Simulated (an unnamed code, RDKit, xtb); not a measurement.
# C4H7F3Se: ranking a sample of isomers, part 2 of 2

A sample of isomers of C4H7F3Se is drawn. Aim: find which of them has the lowest free energy at 298.15 K, then its properties. The sample is small against all isomers, and the most stable one of this formula need not be in it.

xtb, the unnamed code and PySCF; isolated molecules. The steps go on from the part before.

## (9) Energies at the top level

Single points at CCSD(T)/def2-SVP + MP2/def2-TZVPP - MP2/def2-SVP on the refined geometries decide the order.

c761a, CCSD(T)/def2-SVP:

Input file input.yaml:

```yaml
basis:
  gaussian:
    orbitals: def2-SVP
crystal:
  periodic: [false, false, false]
  atoms:
    - {symbol: C, position_ang: [-2.099372, 0.370737, 1.361003]}
    - {symbol: C, position_ang: [-0.785895, -0.210374, 0.841307]}
    - {symbol: C, position_ang: [-0.628425, -1.704602, 1.117317]}
    - {symbol: C, position_ang: [0.392751, 0.534832, 1.444897]}
    - {symbol: F, position_ang: [0.337568, 1.848934, 1.167733]}
    - {symbol: F, position_ang: [0.429785, 0.410065, 2.785927]}
    - {symbol: F, position_ang: [1.566709, 0.077435, 0.971104]}
    - {symbol: Se, position_ang: [-2.051822, -2.727694, 0.208651]}
    - {symbol: H, position_ang: [-2.194357, 0.206047, 2.445699]}
    - {symbol: H, position_ang: [-2.957957, -0.106099, 0.865565]}
    - {symbol: H, position_ang: [-2.153854, 1.451352, 1.167061]}
    - {symbol: H, position_ang: [-0.708028, -0.037848, -0.247388]}
    - {symbol: H, position_ang: [-0.677436, -1.899908, 2.199607]}
    - {symbol: H, position_ang: [0.336192, -2.062740, 0.733712]}
    - {symbol: H, position_ang: [-1.302143, -3.991649, 0.235922]}
correlation:
  method: ccsd_t
  frozen_orbitals: {Se: 9, F: 1, H: 0, C: 1}
```

On the command line:

```sh
$ dft run input.yaml --threads 4 --pin off --max-ram 7830MiB --events-out events.jsonl --progress --plain --runs-dir runs
```

What it wrote, cut to the lines that bear on the results:

```text
Warning: RAYON_NUM_THREADS=4 ignored (pool sized by the plan → 4); use --threads N
Functional definition: HF
  name "HF"
[...]
1643 factors; integrals over basis functions are off by at most 1.3e-3 eV
[...]
mean field -77636.05724416 eV, -2853.0724801131 hartree, gradient 1.8e-6 eV, S^2 0.000000; 0 other end points of the search recorded, 0 dependent functions left out
16 core orbitals not correlated: weight in the atoms' cores, before any rotation towards them, 1.000 or more for the frozen orbitals, at most 0.000 for the correlated occupied ones
reference -77636.05724416 eV, -2853.0724801131 hartree; 30, 30 occupied and 119, 119 virtual orbitals, 1643 factors
second order -36.66681694 eV of doubles, -0.00000000 eV of singles
cycle   1  -37.07765725 eV  change   -4.1e-1 eV  update   1.2e-1
[...]
cycle   9  -38.07768438 eV  change   -1.0e-5 eV  update   1.6e-5
perturbative correction -0.96491122 eV, -0.0354598334 hartree
Total energy: -77675.09983976 eV, -2854.5072690376 hartree
```

Run time: 2.2 min. Hardware: 4 threads of Arm Neoverse V1, shared host; peak memory 2 GiB.

## (10) c761a at MP2/def2-TZVPP

Changes to input.yaml since step 9:

```diff
@@ -2,3 +2,3 @@
   gaussian:
-    orbitals: def2-SVP
+    orbitals: def2-TZVPP
 crystal:
@@ -22,3 +22,3 @@
 correlation:
-  method: ccsd_t
+  method: mp2
   frozen_orbitals: {Se: 9, F: 1, H: 0, C: 1}
```

On the command line:

```sh
$ dft run input.yaml --threads 4 --pin off --max-ram 7830MiB --events-out events.jsonl --progress --plain --runs-dir runs
```

What it wrote:

```text
Warning: RAYON_NUM_THREADS=4 ignored (pool sized by the plan → 4); use --threads N
Functional definition: HF
  name "HF"
  exchange = exact_x
  correlation = 0
2262 factors; integrals over basis functions are off by at most 1.0e-3 eV
mean field evaluation 1: about -77653.2920 eV, gradient 4.9e1 eV
mean field evaluation 2: about -77653.6453 eV, gradient 4.9e1 eV
mean field evaluation 4: about -77658.8902 eV, gradient 4.9e0 eV
mean field evaluation 8: about -77658.9764 eV, gradient 3.2e-1 eV
mean field -77658.97681817 eV, -2853.9147589225 hartree, gradient 1.9e-6 eV, S^2 0.000000; 0 other end points of the search recorded, 0 dependent functions left out
16 core orbitals not correlated: weight in the atoms' cores, before any rotation towards them, 1.000 or more for the frozen orbitals, at most 0.000 for the correlated occupied ones
reference -77658.97681817 eV, -2853.9147589225 hartree; 30, 30 occupied and 317, 317 virtual orbitals, 2262 factors
second order -46.26055827 eV of doubles, -0.00000000 eV of singles
Total energy: -77705.23737644 eV, -2855.6148030824 hartree
```

It took 23 s on 4 threads of Arm Neoverse V1, shared host; peak memory 1.5 GiB.

## (11) c418a at CCSD(T)/def2-SVP

Input file input.yaml:

```yaml
basis:
  gaussian:
    orbitals: def2-SVP
crystal:
  periodic: [false, false, false]
  atoms:
    - {symbol: C, position_ang: [-0.812042, 0.722725, 0.154976]}
    - {symbol: C, position_ang: [0.344524, -0.257294, 0.022041]}
    - {symbol: C, position_ang: [0.193676, -1.248436, -1.132566]}
    - {symbol: C, position_ang: [1.470722, -2.041519, -1.359677]}
    - {symbol: F, position_ang: [1.782379, -2.796979, -0.290480]}
    - {symbol: F, position_ang: [2.510741, -1.205448, -1.568242]}
    - {symbol: F, position_ang: [1.397556, -2.845682, -2.425131]}
    - {symbol: Se, position_ang: [-1.355444, -2.460318, -0.956777]}
    - {symbol: H, position_ang: [-1.759866, 0.199692, 0.351883]}
    - {symbol: H, position_ang: [-0.629090, 1.426100, 0.981013]}
    - {symbol: H, position_ang: [-0.939382, 1.313984, -0.766809]}
    - {symbol: H, position_ang: [1.284149, 0.298264, -0.144540]}
    - {symbol: H, position_ang: [0.484819, -0.824075, 0.959199]}
    - {symbol: H, position_ang: [-0.004305, -0.711372, -2.076119]}
    - {symbol: H, position_ang: [-0.880667, -3.019287, 0.319593]}
correlation:
  method: ccsd_t
  frozen_orbitals: {Se: 9, F: 1, H: 0, C: 1}
```

On the command line:

```sh
$ dft run input.yaml --threads 4 --pin off --max-ram 7830MiB --events-out events.jsonl --progress --plain --runs-dir runs
```

What it wrote, cut to the lines that bear on the results:

```text
Warning: RAYON_NUM_THREADS=4 ignored (pool sized by the plan → 4); use --threads N
Functional definition: HF
  name "HF"
[...]
1647 factors; integrals over basis functions are off by at most 1.2e-3 eV
[...]
mean field -77635.97293537 eV, -2853.0693818224 hartree, gradient 1.9e-6 eV, S^2 0.000000; 0 other end points of the search recorded, 0 dependent functions left out
16 core orbitals not correlated: weight in the atoms' cores, before any rotation towards them, 1.000 or more for the frozen orbitals, at most 0.000 for the correlated occupied ones
reference -77635.97293537 eV, -2853.0693818224 hartree; 30, 30 occupied and 119, 119 virtual orbitals, 1647 factors
second order -36.71317293 eV of doubles, -0.00000000 eV of singles
cycle   1  -37.10714284 eV  change   -3.9e-1 eV  update   1.2e-1
[...]
cycle   9  -38.11081804 eV  change   -1.0e-5 eV  update   1.8e-5
perturbative correction -0.97339188 eV, -0.0357714918 hartree
Total energy: -77675.05714530 eV, -2854.5057000449 hartree
```

Run time: 2.1 min. Hardware: 4 threads of Arm Neoverse V1, shared host; peak memory 2 GiB.

## (12) Putting it together

Energies in kcal/mol from c761a; G adds the thermal terms to the CCSD(T)/def2-SVP + MP2/def2-TZVPP - MP2/def2-SVP energy. The columns left of the relaxed level are at the tight-binding geometries.

```
label                  SMILES     spin  GFN2-xTB  HF/STO-3G  r2SCAN-D4/def2-SVP  r2SCAN-D4/def2-SVP, relaxed  HF/def2-SVP  MP2/def2-SVP  CCSD(T)/def2-SVP + MP2/def2-TZVPP - MP2/def2-SVP     G  share at equilibrium     T1
c761a  C[C@H](C[SeH])C(F)(F)F  singlet       0.0        0.0                 0.0                          0.0          0.0           0.0                                               0.0   0.0                91.8 %  0.010
c418a  CC[C@H]([SeH])C(F)(F)F  singlet       0.3        1.1                 1.4                          0.7          1.9           0.9                                               1.5   1.8                 4.2 %  0.010
c807b   C[Se][C@H](C)C(F)(F)F  singlet       2.7       -2.5                 2.1                          1.7          3.4           3.4                                               0.8   1.9                 3.7 %  0.010
c834c         CC[Se]CC(F)(F)F  singlet       4.6       -2.1                 3.5                          2.9          4.2           4.8                                               2.0   3.4                 0.3 %  0.010
c298d         CCC[Se]C(F)(F)F  singlet       4.4       -2.1                10.4                         10.2         15.5          13.6                                              10.2  12.2               < 0.1 %  0.010
```

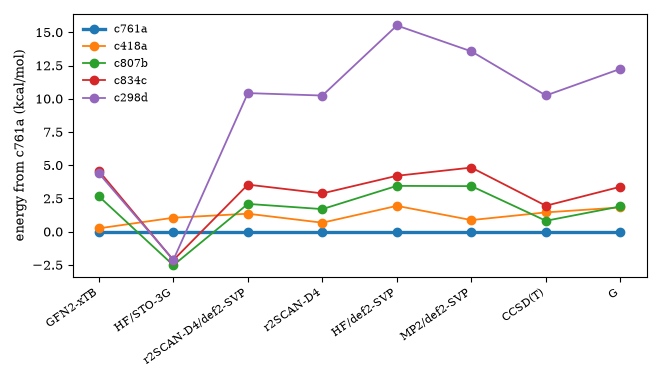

The finalists at each level, measured from c761a.

Lowest found: c761a, `C[C@H](C[SeH])C(F)(F)F`, a singlet. Bond lengths: C1–C2 1.527 Å, C2–C3 1.528 Å, C2–C4 1.519 Å, C4–F5 1.344 Å, C4–F6 1.347 Å, C4–F7 1.346 Å, C3–Se8 1.974 Å, C1–H9 1.101 Å, C1–H10 1.100 Å, C1–H11 1.099 Å, C2–H12 1.105 Å, C3–H13 1.101 Å, C3–H14 1.098 Å, Se8–H15 1.470 Å. Some angles: C1–C2–C3 113.5°, C1–C2–C4 110.2°, C3–C2–C4 109.1°, C2–C3–Se8 110.4°, C2–C4–F5 111.5°, C2–C4–F6 111.8°, C2–C4–F7 111.7°, F5–C4–F6 107.3°, F5–C4–F7 107.2°, F6–C4–F7 107.2°.

```xyz
15

C    -2.0994    0.3707    1.3610
C    -0.7859   -0.2104    0.8413
C    -0.6284   -1.7046    1.1173
C     0.3928    0.5348    1.4449
F     0.3376    1.8489    1.1677
F     0.4298    0.4101    2.7859
F     1.5667    0.0774    0.9711
Se   -2.0518   -2.7277    0.2087
H    -2.1944    0.2060    2.4457
H    -2.9580   -0.1061    0.8656
H    -2.1539    1.4514    1.1671
H    -0.7080   -0.0378   -0.2474
H    -0.6774   -1.8999    2.1996
H     0.3362   -2.0627    0.7337
H    -1.3021   -3.9916    0.2359
```

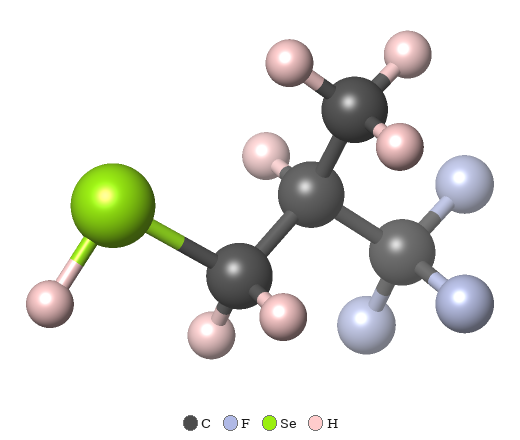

The lowest structure found, seen from a chosen angle (carbon dark grey, fluorine light blue, selenium green, hydrogen pink).

## (13) What came out

What follows sums up all 2 parts.

```
                                 quantity                                                                     value
                   lowest structure found                                           C[C@H](C[SeH])C(F)(F)F, singlet
                            next finalist                 CC[C@H]([SeH])C(F)(F)F, singlet, 1.8 kcal/mol higher in G
share at equilibrium, among the finalists                                                                    91.8 %
                                   funnel  45 starts, 45 minima at GFN2-xTB, 18 screening runs, 6 relaxed, 5 ranked
```

**Reading.** The search ends on `C[C@H](C[SeH])C(F)(F)F`. The margin, 1.8 kcal/mol, is modest. GFN2-xTB, r2SCAN-D4/def2-SVP, r2SCAN-D4/def2-SVP, relaxed, HF/def2-SVP and MP2/def2-SVP already put its bonding pattern lowest among the structures in one piece; HF/STO-3G favours the singlet C[Se][C@H](C)C(F)(F)F. 29 minima inside the window were never screened. Lowest found is not proven lowest: the search is finite, and each finalist counts with one conformer. Only 12 drawn patterns were tried, so whole families of isomers are missing, and the result ranks this sample alone. The lowest isomer need not be the one that is made and kept in a bottle, which depends on barriers.
